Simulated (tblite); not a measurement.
**Run report: C3H9FO3Si, geometry relaxation (part 1 of 2)**

The run: geometry relaxation of C3H9FO3Si. Method and program: GFN2-xTB geometry optimisation, gas phase (tblite 0.8.0).

It belongs to a series of runs on one base structure; here: H on Si replaced by OCH3.

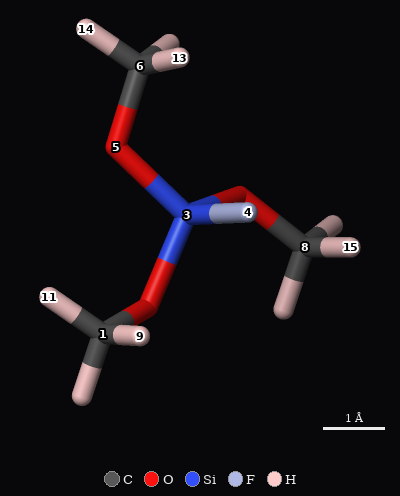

*The input geometry (stick view, seen at a tilt; atoms are numbered from 1 in the order of the input).*

## The input
```
{"job": {"kind": "relax", "xc": "GFN2-xTB", "basis": "xTB"}, "charge": 0, "multiplicity": 1}
C     -1.816500    -1.904300    -0.103500
O     -1.490000    -0.579400     0.282500
Si     0.010400    -0.004400    -0.147000
F      0.093700    -0.024900    -1.756600
O      1.209700    -0.958000     0.464400
C      2.542800    -0.623900     0.124700
O      0.188300     1.571600     0.343500
C     -0.733300     2.533900    -0.122800
H     -1.822400    -2.008400    -1.192800
H     -2.842300    -2.113100     0.259100
H     -1.155100    -2.642400     0.345400
H      2.819800     0.359300     0.521400
H      2.710300    -0.659400    -0.945300
H      3.210700    -1.364200     0.590100
H     -0.717200     2.614500    -1.218300
H     -1.759900     2.307300     0.226000
H     -0.456000     3.507600     0.285700
```

The first line tells a small driver script what to run in tblite; the rest is the geometry in Å.

Hardware: 1 CPU thread, shared host.

Launched with:
```bash
OMP_NUM_THREADS=1 python <driver script> task.json out
```

## Output
```
step      E/eV     max force
  0    -812.26313    1.727
  1    -812.39396    0.821
  2    -812.43502    0.446
  3    -812.45257    0.352
  4    -812.46194    0.190
  5    -812.46864    0.275
  6    -812.47738    0.271
  7    -812.48341    0.178
  8    -812.48873    0.166
  9    -812.49412    0.153
 10    -812.49944    0.193
 11    -812.50381    0.138
 12    -812.50755    0.141
 13    -812.51186    0.161
 14    -812.51766    0.224
 15    -812.52255    0.199
 16    -812.52487    0.116
 17    -812.52596    0.097
 18    -812.52685    0.109
 19    -812.52797    0.106
 20    -812.52885    0.058
 21    -812.52923    0.043
 22    -812.52940    0.036
 23    -812.52958    0.051
 24    -812.52988    0.065
 25    -812.53028    0.068
 26    -812.53075    0.058
 27    -812.53135    0.083
 28    -812.53232    0.113
 29    -812.53389    0.132
 30    -812.53603    0.161
 31    -812.53819    0.133
 32    -812.53957    0.061
 33    -812.54031    0.053
 34    -812.54087    0.050
 35    -812.54121    0.036
 36    -812.54139    0.025
 37    -812.54149    0.021
 38    -812.54158    0.022
 39    -812.54167    0.028
 40    -812.54178    0.023
 41    -812.54186    0.015
 42    -812.54190    0.011
 43    -812.54192    0.007
```

## Trajectory as extended XYZ (Å, eV, eV/Å), 28 of the 44 frames kept, from step=0 to step=43
```
17
Properties=species:S:1:pos:R:3:forces:R:3 step=0 energy=-812.26313
C    -1.8165   -1.9043   -0.1035   -1.0370  -0.1360   0.1880
O    -1.4900   -0.5794    0.2825    1.6170  -0.0110  -0.6060
Si    0.0104   -0.0044   -0.1470   -0.4580   0.2310   1.6150
F     0.0937   -0.0249   -1.7566    0.0520  -0.0330  -0.1470
O     1.2097   -0.9580    0.4644   -0.6440   1.0820  -0.7850
C     2.5428   -0.6239    0.1247    0.6290  -0.3470   0.6400
O     0.1883    1.5716    0.3435   -0.4470  -1.3670  -0.6580
C    -0.7333    2.5339   -0.1228   -0.4410   0.4450   0.1020
H    -1.8224   -2.0084   -1.1928    0.1510   0.0240   0.1370
H    -2.8423   -2.1131    0.2591    0.3970   0.2190  -0.1010
H    -1.1551   -2.6424    0.3454    0.1800   0.1230  -0.0550
H     2.8198    0.3593    0.5214   -0.1760  -0.0960  -0.1740
H     2.7103   -0.6594   -0.9453   -0.1150   0.1170  -0.2030
H     3.2107   -1.3642    0.5901   -0.2920   0.0570  -0.0240
H    -0.7172    2.6145   -1.2183   -0.0600  -0.1830   0.2460
H    -1.7599    2.3073    0.2260    0.4800  -0.0340  -0.2670
H    -0.4560    3.5076    0.2857    0.1640  -0.0900   0.0920
17
Properties=species:S:1:pos:R:3:forces:R:3 step=2 energy=-812.43502
C    -1.8346   -1.9063   -0.1000    0.1550  -0.0090  -0.0250
O    -1.4494   -0.5876    0.2659    0.0300  -0.4230  -0.0460
Si    0.0002    0.0006   -0.1141    0.0790  -0.0280  -0.3280
F     0.0949   -0.0259   -1.7526    0.0070  -0.0130   0.2820
O     1.1985   -0.9261    0.4423    0.2430   0.2910  -0.1420
C     2.5541   -0.6302    0.1355   -0.0430   0.0500  -0.0960
O     0.1693    1.5416    0.3240   -0.3900   0.1740  -0.1290
C    -0.7405    2.5421   -0.1204    0.0940  -0.0180   0.0110
H    -1.8183   -2.0078   -1.1873    0.0340  -0.0180   0.0640
H    -2.8377   -2.1054    0.2595   -0.1630   0.2030   0.1340
H    -1.1522   -2.6364    0.3422   -0.0140   0.0910  -0.0750
H     2.8150    0.3569    0.5165   -0.0120   0.0110  -0.0510
H     2.7065   -0.6556   -0.9468   -0.0330   0.0650   0.0820
H     3.2039   -1.3679    0.5933   -0.1190  -0.2170   0.1750
H    -0.7195    2.6087   -1.2103   -0.0620  -0.0720   0.0630
H    -1.7481    2.3056    0.2185   -0.0130  -0.0370  -0.0700
H    -0.4490    3.5056    0.2904    0.2070  -0.0480   0.1500
17
Properties=species:S:1:pos:R:3:forces:R:3 step=3 energy=-812.45257
C    -1.8346   -1.9069   -0.0999    0.0680  -0.1000  -0.0290
O    -1.4409   -0.5981    0.2617   -0.0880  -0.2040   0.0880
Si   -0.0001    0.0010   -0.1148    0.0480  -0.0150  -0.3480
F     0.0952   -0.0263   -1.7458    0.0140  -0.0130   0.0640
O     1.2015   -0.9139    0.4351    0.2120   0.0770   0.0270
C     2.5552   -0.6303    0.1354    0.0410   0.0560  -0.0770
O     0.1574    1.5396    0.3175   -0.1680   0.1790   0.0420
C    -0.7398    2.5432   -0.1197   -0.0010   0.0350  -0.0120
H    -1.8168   -2.0080   -1.1849    0.0030  -0.0510  -0.0210
H    -2.8404   -2.0997    0.2624   -0.0940   0.1910   0.1050
H    -1.1520   -2.6333    0.3400    0.0110  -0.0310  -0.0290
H     2.8138    0.3567    0.5145    0.0550   0.0430  -0.0230
H     2.7051   -0.6535   -0.9453    0.0260   0.0410   0.0190
H     3.2002   -1.3732    0.5977   -0.1560  -0.1450   0.1260
H    -0.7213    2.6061   -1.2074   -0.0570  -0.0120  -0.0280
H    -1.7461    2.3045    0.2156   -0.0970   0.0050  -0.0340
H    -0.4433    3.5042    0.2945    0.1840  -0.0570   0.1300
17
Properties=species:S:1:pos:R:3:forces:R:3 step=5 energy=-812.46864
C    -1.8350   -1.9133   -0.1007   -0.0530  -0.0740   0.0050
O    -1.4336   -0.6131    0.2622    0.0270   0.0720   0.0950
Si    0.0001    0.0013   -0.1252   -0.0150   0.0030   0.0250
F     0.0965   -0.0275   -1.7422    0.0220  -0.0130  -0.2740
O     1.2102   -0.8989    0.4300   -0.0440  -0.0060   0.0810
C     2.5609   -0.6282    0.1337    0.0880   0.0290   0.0250
O     0.1410    1.5408    0.3143    0.0420  -0.0640   0.1050
C    -0.7422    2.5475   -0.1198   -0.1010   0.0510  -0.0120
H    -1.8157   -2.0114   -1.1846   -0.0430  -0.0840  -0.0650
H    -2.8453   -2.0854    0.2693    0.0210   0.1030   0.0340
H    -1.1506   -2.6342    0.3373    0.0070  -0.1690   0.0190
H     2.8166    0.3589    0.5117    0.1450   0.0520   0.0050
H     2.7062   -0.6497   -0.9447    0.1090   0.0040  -0.0640
H     3.1883   -1.3838    0.6069   -0.1320  -0.0220   0.0340
H    -0.7257    2.6040   -1.2069   -0.0420   0.0740  -0.0670
H    -1.7492    2.3049    0.2112   -0.1210   0.0940  -0.0070
H    -0.4295    3.5001    0.3042    0.0910  -0.0500   0.0620
17
Properties=species:S:1:pos:R:3:forces:R:3 step=6 energy=-812.47738
C    -1.8360   -1.9197   -0.1013   -0.0480   0.0120   0.0380
O    -1.4289   -0.6210    0.2658    0.0960   0.1030   0.0190
Si    0.0002    0.0014   -0.1324   -0.0320   0.0070   0.1260
F     0.0981   -0.0286   -1.7483    0.0140  -0.0090  -0.2700
O     1.2149   -0.8897    0.4296   -0.1200   0.0080   0.0410
C     2.5668   -0.6257    0.1328    0.0210   0.0050   0.0630
O     0.1317    1.5405    0.3159    0.0490  -0.1380   0.0480
C    -0.7464    2.5516   -0.1203   -0.0680  -0.0020   0.0130
H    -1.8164   -2.0163   -1.1866   -0.0660  -0.0790  -0.0160
H    -2.8484   -2.0728    0.2751    0.0760   0.0200  -0.0110
H    -1.1497   -2.6401    0.3360   -0.0510  -0.1790   0.0160
H     2.8231    0.3620    0.5101    0.1750   0.0190   0.0130
H     2.7104   -0.6472   -0.9461    0.1330  -0.0200  -0.0420
H     3.1766   -1.3916    0.6141   -0.0700   0.0460  -0.0190
H    -0.7299    2.6051   -1.2088   -0.0250   0.1100  -0.0190
H    -1.7554    2.3082    0.2082   -0.0850   0.1460   0.0020
H    -0.4176    3.4958    0.3126    0.0010  -0.0500   0.0000
17
Properties=species:S:1:pos:R:3:forces:R:3 step=8 energy=-812.48873
C    -1.8368   -1.9265   -0.1001    0.0360   0.0640   0.0380
O    -1.4200   -0.6287    0.2711    0.0710  -0.0120  -0.0890
Si    0.0000    0.0014   -0.1414    0.0030  -0.0020  -0.0440
F     0.1005   -0.0305   -1.7663   -0.0120   0.0020   0.0060
O     1.2175   -0.8772    0.4310   -0.0360   0.0480  -0.0460
C     2.5734   -0.6214    0.1334   -0.0700   0.0020   0.0280
O     0.1199    1.5364    0.3196   -0.0510  -0.0560  -0.0710
C    -0.7536    2.5553   -0.1200    0.0250  -0.0600   0.0330
H    -1.8213   -2.0268   -1.1884   -0.0700  -0.0340   0.0920
H    -2.8492   -2.0557    0.2825    0.0610  -0.0740  -0.0260
H    -1.1531   -2.6567    0.3347   -0.1440  -0.0810  -0.0100
H     2.8414    0.3663    0.5087    0.1350  -0.0610   0.0120
H     2.7232   -0.6452   -0.9481    0.0960  -0.0410   0.0740
H     3.1583   -1.3996    0.6228    0.0420   0.0700  -0.0390
H    -0.7367    2.6128   -1.2110    0.0050   0.1030   0.0820
H    -1.7680    2.3209    0.2046    0.0000   0.1560   0.0120
H    -0.4025    3.4874    0.3233   -0.0920  -0.0240  -0.0540
17
Properties=species:S:1:pos:R:3:forces:R:3 step=10 energy=-812.49944
C    -1.8354   -1.9295   -0.0964    0.0230  -0.0320  -0.0030
O    -1.4078   -0.6362    0.2702   -0.0360  -0.1090  -0.0920
Si    0.0003    0.0011   -0.1547    0.0360  -0.0130  -0.1890
F     0.1018   -0.0321   -1.7839   -0.0200   0.0090   0.1430
O     1.2179   -0.8629    0.4297    0.1100   0.0440  -0.0780
C     2.5755   -0.6172    0.1361    0.0130  -0.0040  -0.0200
O     0.1060    1.5291    0.3186   -0.0980   0.0810  -0.0990
C    -0.7592    2.5551   -0.1174    0.0290   0.0200   0.0100
H    -1.8316   -2.0395   -1.1837   -0.0370   0.0110   0.0690
H    -2.8455   -2.0456    0.2877   -0.0480  -0.0910   0.0230
H    -1.1674   -2.6793    0.3331   -0.1080   0.0200   0.0080
H     2.8695    0.3657    0.5087    0.0240  -0.0780   0.0240
H     2.7430   -0.6468   -0.9443    0.0130  -0.0370   0.1020
H     3.1445   -1.4017    0.6282    0.1190   0.0040   0.0100
H    -0.7427    2.6284   -1.2074    0.0220   0.0440   0.0690
H    -1.7806    2.3453    0.2027    0.0330   0.0670   0.0350
H    -0.3954    3.4781    0.3294   -0.0740   0.0650  -0.0130
17
Properties=species:S:1:pos:R:3:forces:R:3 step=11 energy=-812.50381
C    -1.8351   -1.9314   -0.0945   -0.0360  -0.0800  -0.0140
O    -1.4019   -0.6416    0.2669   -0.0540  -0.0890  -0.0620
Si    0.0009    0.0009   -0.1634    0.0250  -0.0120  -0.1280
F     0.1020   -0.0327   -1.7892   -0.0140   0.0080   0.0690
O     1.2198   -0.8550    0.4268    0.1170   0.0230  -0.0620
C     2.5771   -0.6157    0.1374    0.0860  -0.0200  -0.0130
O     0.0975    1.5264    0.3154   -0.0650   0.0850  -0.0710
C    -0.7614    2.5557   -0.1159   -0.0040   0.0830  -0.0040
H    -1.8372   -2.0450   -1.1798   -0.0240   0.0110   0.0060
H    -2.8445   -2.0436    0.2904   -0.0890  -0.0810   0.0440
H    -1.1765   -2.6892    0.3326   -0.0490   0.0230   0.0340
H     2.8829    0.3633    0.5093   -0.0130  -0.0470   0.0370
H     2.7523   -0.6485   -0.9403   -0.0050  -0.0320   0.0500
H     3.1413   -1.4021    0.6305    0.1310  -0.0290   0.0340
H    -0.7447    2.6367   -1.2040    0.0200   0.0270   0.0130
H    -1.7852    2.3582    0.2027    0.0180   0.0210   0.0450
H    -0.3945    3.4756    0.3316   -0.0430   0.1090   0.0210
17
Properties=species:S:1:pos:R:3:forces:R:3 step=13 energy=-812.51186
C    -1.8390   -1.9403   -0.0918   -0.1300  -0.0900  -0.0140
O    -1.3922   -0.6558    0.2574   -0.0200   0.0090   0.0020
Si    0.0023    0.0000   -0.1819   -0.0210   0.0040   0.1200
F     0.1017   -0.0332   -1.7981    0.0040   0.0030  -0.1590
O     1.2286   -0.8384    0.4174    0.0200  -0.0260  -0.0080
C     2.5870   -0.6151    0.1403    0.1500  -0.0490   0.0300
O     0.0786    1.5243    0.3053    0.0340   0.0100   0.0010
C    -0.7668    2.5634   -0.1134   -0.0570   0.1400  -0.0170
H    -1.8488   -2.0549   -1.1739   -0.0290  -0.0340  -0.0980
H    -2.8482   -2.0442    0.2980   -0.0920  -0.0490   0.0410
H    -1.1945   -2.7064    0.3345    0.0500  -0.0190   0.0690
H     2.9062    0.3573    0.5130   -0.0220   0.0310   0.0570
H     2.7694   -0.6532   -0.9322    0.0270  -0.0230  -0.0820
H     3.1433   -1.4052    0.6372    0.1080  -0.0490   0.0450
H    -0.7476    2.6533   -1.1981   -0.0080   0.0380  -0.0840
H    -1.7926    2.3822    0.2052   -0.0220  -0.0270   0.0460
H    -0.3943    3.4782    0.3376    0.0070   0.1310   0.0530
17
Properties=species:S:1:pos:R:3:forces:R:3 step=14 energy=-812.51766
C    -1.8453   -1.9498   -0.0903   -0.1340  -0.0550  -0.0100
O    -1.3861   -0.6677    0.2497    0.0110   0.0520   0.0280
Si    0.0032   -0.0006   -0.1944   -0.0400   0.0140   0.2200
F     0.1014   -0.0335   -1.8081    0.0100   0.0010  -0.2110
O     1.2371   -0.8262    0.4096   -0.0450  -0.0480   0.0190
C     2.5987   -0.6160    0.1429    0.1230  -0.0490   0.0410
O     0.0643    1.5242    0.2970    0.0740  -0.0310   0.0290
C    -0.7721    2.5733   -0.1120   -0.0590   0.1180  -0.0180
H    -1.8587   -2.0633   -1.1718   -0.0430  -0.0750  -0.1120
H    -2.8544   -2.0466    0.3053   -0.0590  -0.0220   0.0170
H    -1.2074   -2.7198    0.3380    0.0760  -0.0280   0.0620
H     2.9233    0.3532    0.5176   -0.0140   0.0570   0.0530
H     2.7832   -0.6578   -0.9276    0.0660  -0.0160  -0.1260
H     3.1488   -1.4093    0.6440    0.0700  -0.0400   0.0340
H    -0.7500    2.6673   -1.1957   -0.0360   0.0590  -0.1020
H    -1.7988    2.4001    0.2087   -0.0250  -0.0370   0.0270
H    -0.3942    3.4845    0.3439    0.0250   0.1000   0.0480
17
Properties=species:S:1:pos:R:3:forces:R:3 step=16 energy=-812.52487
C    -1.8569   -1.9637   -0.0893   -0.0200   0.0100  -0.0090
O    -1.3809   -0.6814    0.2407    0.0100   0.0200   0.0180
Si    0.0036   -0.0012   -0.2048   -0.0170   0.0130   0.0900
F     0.1011   -0.0335   -1.8258    0.0000   0.0040  -0.0050
O     1.2477   -0.8149    0.4006   -0.0370  -0.0420   0.0100
C     2.6173   -0.6190    0.1466    0.0020  -0.0090  -0.0020
O     0.0496    1.5260    0.2873    0.0440  -0.0010   0.0110
C    -0.7797    2.5901   -0.1110    0.0000   0.0110  -0.0110
H    -1.8739   -2.0776   -1.1730   -0.0550  -0.1010  -0.0180
H    -2.8654   -2.0523    0.3148    0.0020   0.0160  -0.0230
H    -1.2216   -2.7362    0.3449    0.0320   0.0210  -0.0010
H     2.9436    0.3494    0.5261   -0.0130   0.0150   0.0100
H     2.8039   -0.6647   -0.9256    0.0890   0.0010  -0.0390
H     3.1609   -1.4157    0.6536   -0.0040  -0.0030   0.0010
H    -0.7546    2.6885   -1.1963   -0.0650   0.0720  -0.0230
H    -1.8069    2.4208    0.2148    0.0130  -0.0270  -0.0160
H    -0.3947    3.4976    0.3529    0.0190   0.0010   0.0060
17
Properties=species:S:1:pos:R:3:forces:R:3 step=18 energy=-812.52685
C    -1.8589   -1.9640   -0.0903    0.0320   0.0080  -0.0040
O    -1.3834   -0.6800    0.2415   -0.0160  -0.0230  -0.0180
Si    0.0030   -0.0006   -0.1997    0.0160  -0.0010  -0.0390
F     0.1007   -0.0330   -1.8255   -0.0070   0.0060   0.1090
O     1.2470   -0.8199    0.4012    0.0260  -0.0090  -0.0280
C     2.6186   -0.6203    0.1462   -0.0290   0.0060  -0.0190
O     0.0539    1.5284    0.2876   -0.0020   0.0350  -0.0290
C    -0.7794    2.5923   -0.1120    0.0250  -0.0180   0.0000
H    -1.8778   -2.0837   -1.1751   -0.0330  -0.0600   0.0340
H    -2.8672   -2.0541    0.3136    0.0050   0.0180  -0.0120
H    -1.2194   -2.7336    0.3459   -0.0060   0.0370  -0.0210
H     2.9411    0.3499    0.5279   -0.0220  -0.0260  -0.0130
H     2.8091   -0.6655   -0.9281    0.0480   0.0080   0.0450
H     3.1646   -1.4159    0.6536   -0.0210   0.0090  -0.0060
H    -0.7582    2.6935   -1.1985   -0.0440   0.0460   0.0270
H    -1.8055    2.4179    0.2152    0.0240  -0.0140  -0.0170
H    -0.3952    3.5006    0.3530    0.0050  -0.0240  -0.0070
17
Properties=species:S:1:pos:R:3:forces:R:3 step=19 energy=-812.52797
C    -1.8600   -1.9646   -0.0908    0.0340   0.0010   0.0010
O    -1.3839   -0.6805    0.2410   -0.0260  -0.0240  -0.0360
Si    0.0029   -0.0002   -0.1976    0.0240  -0.0080  -0.0660
F     0.1004   -0.0325   -1.8236   -0.0070   0.0070   0.1060
O     1.2473   -0.8219    0.4001    0.0460   0.0040  -0.0440
C     2.6195   -0.6210    0.1458   -0.0250   0.0080  -0.0150
O     0.0553    1.5301    0.2865   -0.0120   0.0360  -0.0440
C    -0.7791    2.5939   -0.1125    0.0220  -0.0200   0.0050
H    -1.8822   -2.0906   -1.1752   -0.0130  -0.0250   0.0400
H    -2.8682   -2.0541    0.3129    0.0040   0.0160   0.0020
H    -1.2190   -2.7324    0.3461   -0.0120   0.0260  -0.0160
H     2.9407    0.3494    0.5288   -0.0240  -0.0310  -0.0170
H     2.8154   -0.6658   -0.9283    0.0170   0.0100   0.0650
H     3.1657   -1.4161    0.6540   -0.0250   0.0100  -0.0040
H    -0.7624    2.6994   -1.1990   -0.0200   0.0240   0.0350
H    -1.8046    2.4174    0.2148    0.0170  -0.0090  -0.0050
H    -0.3948    3.5016    0.3535   -0.0010  -0.0250  -0.0060
17
Properties=species:S:1:pos:R:3:forces:R:3 step=21 energy=-812.52923
C    -1.8620   -1.9676   -0.0907    0.0060  -0.0050   0.0070
O    -1.3823   -0.6848    0.2368   -0.0180   0.0110  -0.0370
Si    0.0035    0.0000   -0.1992    0.0070  -0.0060  -0.0190
F     0.0999   -0.0319   -1.8214    0.0000   0.0040  -0.0040
O     1.2506   -0.8200    0.3947    0.0120  -0.0050  -0.0300
C     2.6229   -0.6217    0.1460    0.0000   0.0030   0.0060
O     0.0526    1.5319    0.2810    0.0140   0.0050  -0.0320
C    -0.7799    2.5974   -0.1124   -0.0030  -0.0060   0.0050
H    -1.8908   -2.1031   -1.1733    0.0100   0.0100   0.0100
H    -2.8701   -2.0524    0.3143    0.0050   0.0100   0.0200
H    -1.2220   -2.7343    0.3463    0.0030  -0.0080   0.0090
H     2.9444    0.3471    0.5301   -0.0160   0.0010  -0.0010
H     2.8284   -0.6667   -0.9252   -0.0060   0.0070   0.0230
H     3.1654   -1.4173    0.6565   -0.0180  -0.0010   0.0090
H    -0.7696    2.7116   -1.1977    0.0070   0.0010   0.0090
H    -1.8049    2.4213    0.2146   -0.0040  -0.0090   0.0170
H    -0.3931    3.5024    0.3561    0.0000  -0.0110   0.0070
17
Properties=species:S:1:pos:R:3:forces:R:3 step=22 energy=-812.52940
C    -1.8622   -1.9684   -0.0904   -0.0020  -0.0030   0.0070
O    -1.3819   -0.6856    0.2352   -0.0100   0.0200  -0.0280
Si    0.0037   -0.0001   -0.2005   -0.0010  -0.0020  -0.0020
F     0.0998   -0.0318   -1.8217    0.0020   0.0030  -0.0320
O     1.2516   -0.8190    0.3930   -0.0080  -0.0130  -0.0190
C     2.6236   -0.6216    0.1463    0.0040   0.0010   0.0100
O     0.0517    1.5319    0.2792    0.0220  -0.0050  -0.0220
C    -0.7803    2.5980   -0.1122   -0.0070  -0.0020   0.0030
H    -1.8918   -2.1045   -1.1726    0.0090   0.0060   0.0000
H    -2.8703   -2.0518    0.3153    0.0060   0.0080   0.0200
H    -1.2229   -2.7354    0.3466    0.0080  -0.0090   0.0130
H     2.9454    0.3467    0.5303   -0.0110   0.0120   0.0060
H     2.8303   -0.6667   -0.9241    0.0000   0.0050   0.0010
H     3.1648   -1.4177    0.6573   -0.0130  -0.0050   0.0130
H    -0.7703    2.7135   -1.1970    0.0060   0.0020   0.0000
H    -1.8054    2.4225    0.2150   -0.0040  -0.0110   0.0180
H    -0.3927    3.5021    0.3569    0.0010  -0.0070   0.0110
```

Cost: the GFN2-xTB geometry optimisation behind this (17 atoms in its input) took 0.46 s on one thread of Arm Neoverse N1, with a peak memory of 0.18 GiB. The machine was shared with other jobs.
